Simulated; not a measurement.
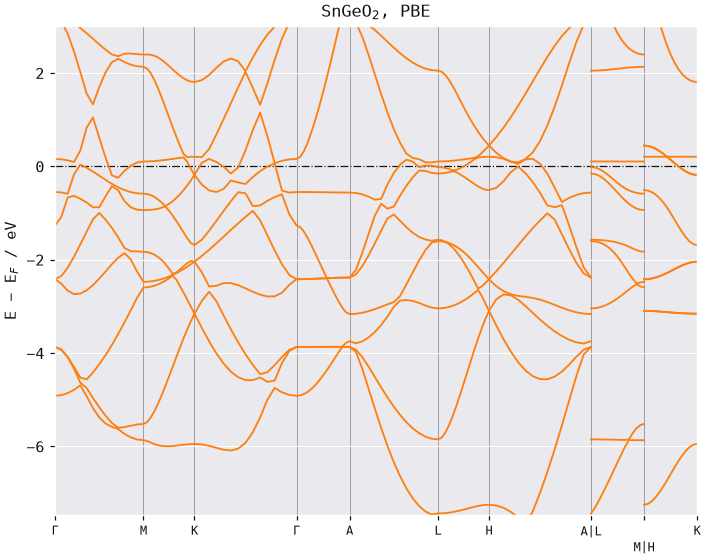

Band structure. Energies are counted from the Fermi level.

System: SnGeO2, space group P6/mmm (No. 191), 4 atoms in the cell.

```cif
data_structure
_symmetry_space_group_name_H-M 'P 1'
_symmetry_Int_Tables_number 1
_cell_length_a 3.8695
_cell_length_b 3.8695
_cell_length_c 5.5849
_cell_angle_alpha 90.000
_cell_angle_beta 90.000
_cell_angle_gamma 120.000
_cell_volume 72.42
loop_
_atom_site_label
_atom_site_type_symbol
_atom_site_fract_x
_atom_site_fract_y
_atom_site_fract_z
_atom_site_occupancy
Sn1 Sn 0.00000 0.00000 0.00000 1
Ge1 Ge 0.00000 0.00000 0.50000 1
O1 O 0.33333 0.66667 0.00000 1
O2 O 0.66667 0.33333 0.00000 1
```

Method: DFT PBE, scalar-relativistic, plane waves, PAW, no spin polarisation, 12×12×8 k mesh, 420 eV cutoff, Gaussian smearing of 0.1 eV.

Question: Does this material conduct, going by its bands?

Answer: A metal: bands cross the Fermi level along this path.

Question: Which levels at M lie nearest to the Fermi level?

Answer: At M the nearest levels lie 0.58 eV below and 0.10 eV above the Fermi level.

The structure is an invented one, so it need not be a known or stable phase.

The PBE single point behind this (4 atoms in its input) took 45 s on one thread of Intel Xeon at 2.7 GHz, with a peak memory of 0.52 GiB. Launch command: `dft run input.yaml --threads 1 --pin off --max-ram 2560MiB --backend cpu --events-out ev --progress --plain --runs-dir out`. The host was shared, so the time is rough. The program was a development build.
